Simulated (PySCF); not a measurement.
# NCO (SMILES [N]=C=O): levels of theory compared

We compute a comparison of 6 runs (UHF/3-21G, UB3LYP/6-31G*, U-r2SCAN/cc-pVTZ, U-wB97M-V/cc-pVTZ, UM06-2X/cc-pVTZ, USVWN5/cc-pVTZ) of NCO. Input form: a Python script.

Program for the calculation: PySCF 2.14.0.

7 further runs of the same task are left out: 1 that didn't finish, 6 set aside as unsound or not needed. Runs told in other sessions of the task aren't counted.

### 1 The structure to begin with

NCO has 3 atoms, charge 0, and is taken as a doublet. As SMILES, `[N]=C=O`. Geometry: relaxed at PBE0-D4/def2-TZVP.

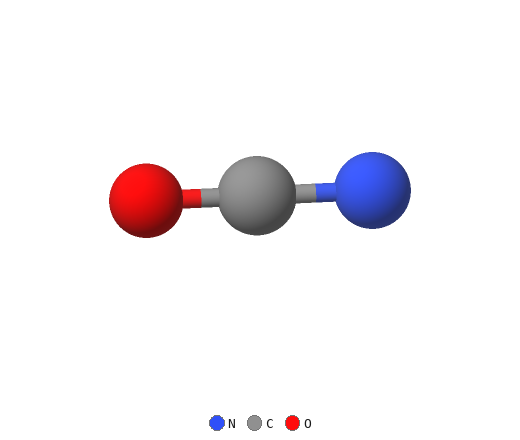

Viewed from a chosen angle; nitrogen blue, carbon grey, oxygen red.

### 2 The energy at UHF/3-21G (run 1)

File run.py:

```python
from pyscf import gto

mol = gto.M(
    atom=[
    ('N', (0.968200, 0.423100, 0.579200)),
    ('C', (-0.013800, -0.006000, -0.008300)),
    ('O', (-0.954400, -0.417100, -0.571000)),
],
    basis='3-21g',
    spin=1,
    verbose=3,
    charge=0,
    max_memory=1860,
)

calc0 = mol.UHF()
calc0.conv_tol = 1e-10
calc0.kernel()
if not calc0.converged:
    calc0 = calc0.newton().run(calc0.mo_coeff, calc0.mo_occ)

energy = calc0.e_tot
print('E(%s) = %.9f' % ('HF', energy))
```

Command:

```sh
$ OMP_NUM_THREADS=1 python run.py
```

What it wrote:

```text
converged SCF energy = -166.181091792949  <S^2> = 0.89158226  2S+1 = 2.1368971
E(HF) = -166.181091793
```

Wall time 0.87 s (1 thread of Arm Neoverse V1, shared host); peak memory 0.12 GiB.

### 3 A single-point energy at UB3LYP/6-31G(d) (spherical functions) (run 2)

File start.xyz:

```xyz
3

N      0.968200     0.423100     0.579200
C     -0.013800    -0.006000    -0.008300
O     -0.954400    -0.417100    -0.571000
```

File job.py:

```python
# [N]=C=O
from pyscf import gto, dft

mol = gto.M(
    atom='start.xyz',
    verbose=3,
    max_memory=1860,
    spin=1,
    charge=0,
    basis='6-31g*',
)

calc0 = dft.UKS(mol)
calc0.xc = 'b3lyp'
calc0.conv_tol = 1e-10
calc0.grids.level = 5
calc0.kernel()
if not calc0.converged:
    calc0 = calc0.newton().run(calc0.mo_coeff, calc0.mo_occ)

energy = calc0.e_tot
print(f'total energy: {energy:.8f} hartree')
```

Command:

```sh
$ OMP_NUM_THREADS=1 python job.py
```

What it wrote:

```text
converged SCF energy = -167.996789676644  <S^2> = 0.76189388  2S+1 = 2.0118587
total energy: -167.99678968 hartree
```

Run time: 7.2 s. Hardware: 1 thread of Arm Neoverse V1, shared host; peak memory 0.26 GiB.

### 4 The energy at U-r2SCAN/cc-pVTZ (run 3)

File run.py:

```python
# [N]=C=O
from pyscf import gto, dft

system = gto.M(
    atom='N 0.968200 0.423100 0.579200; C -0.013800 -0.006000 -0.008300; O -0.954400 -0.417100 -0.571000',
    basis='cc-pvtz',
    verbose=3,
    spin=1,
    max_memory=1860,
)

ks = dft.UKS(system)
ks.xc = 'r2scan'
ks.grids.level = 5
ks.conv_tol = 1e-10
ks.kernel()
if not ks.converged:
    ks = ks.newton().run(ks.mo_coeff, ks.mo_occ)

energy = ks.e_tot
print('E(%s) = %.9f' % ('R2SCAN', energy))
```

Command:

```sh
$ OMP_NUM_THREADS=1 python run.py
```

What it wrote:

```text
converged SCF energy = -167.984039734728  <S^2> = 0.7631079  2S+1 = 2.0130652
E(R2SCAN) = -167.984039735
```

Run time: 50 s. Hardware: 1 thread of Arm Neoverse V1, shared host; peak memory 0.49 GiB.

Runs 4 to 5 aren't shown in full; the table further down has their settings and results.

### 5 A single-point energy at USVWN5/cc-pVTZ (run 6)

File run.py:

```python
# [N]=C=O
from pyscf import gto, dft

mol = gto.M(
    atom='''
N      1.829633     0.799543     1.094529
C     -0.026078    -0.011338    -0.015685
O     -1.803555    -0.788205    -1.079034
''',
    max_memory=1860,
    spin=1,
    basis='cc-pvtz',
    verbose=3,
    unit='bohr',
)

calc0 = dft.UKS(mol, xc='svwn')
calc0.grids.level = 5
calc0.conv_tol = 1e-10
calc0.kernel()
if not calc0.converged:
    calc0 = calc0.newton().run(calc0.mo_coeff, calc0.mo_occ)

e_tot = calc0.e_tot
print('E(%s) = %.9f' % ('SVWN5', e_tot))
```

Command:

```sh
$ OMP_NUM_THREADS=1 python run.py
```

What it wrote:

```text
WARN: HOMO -0.265094446545735 >= LUMO -0.265006290685494

WARN: HOMO -0.284707341647451 >= LUMO -0.284635658840985

WARN: HOMO -0.284494942675577 >= LUMO -0.284181350634048

WARN: HOMO -0.283548089076385 >= LUMO -0.282772877536713

WARN: HOMO -0.283867564855278 >= LUMO -0.282974004176096

converged SCF energy = -166.750379731575  <S^2> = 0.75348625  2S+1 = 2.0034832
E(SVWN5) = -166.750379732
```

It took 15 s on 1 thread of Arm Neoverse V1, shared host; peak memory 0.28 GiB.

### 6 All runs side by side

```csv
run,level,integration grid,nlc grid,energy (Eh),dipole moment (D),HOMO energy (eV),LUMO energy (eV),wall time
1,UHF/3-21G,–,–,-166.181092,0.96,-11.71,0.19,0.87 s
2,UB3LYP/6-31G* (spherical functions),5,–,-167.996790,0.76,-8.53,-5.94,7.2 s
3,U-r2SCAN/cc-pVTZ,5,–,-167.984040,0.81,-7.88,-6.70,50 s
4,U-wB97M-V/cc-pVTZ,5,1,-168.020307,0.70,-11.27,-3.50,63 s
5,UM06-2X/cc-pVTZ,5,–,-167.999350,0.63,-10.45,-4.75,48 s
6,USVWN5/cc-pVTZ,5,–,-166.750380,0.82,-7.73,-7.68,15 s
```

### 7 Results

```
                                 quantity          value
                      run 6: total energy  -166.75038 Eh
                     run 6: dipole moment         0.82 D
run 6: HOMO energy (highest over α and β)       -7.73 eV
 run 6: LUMO energy (lowest over α and β)       -7.68 eV
                              run 6: ⟨S²⟩          0.753
```

In words: The dipole moment (its size) runs from 0.63 D (UM06-2X/cc-pVTZ) to 0.96 D (UHF/3-21G). The two ends differ in method and basis. Totals of different functionals can't be ranked against each other. Spin contamination of the reference: run 1 ⟨S²⟩ = 0.89. All runs together took 3.1 min, the longest 63 s.
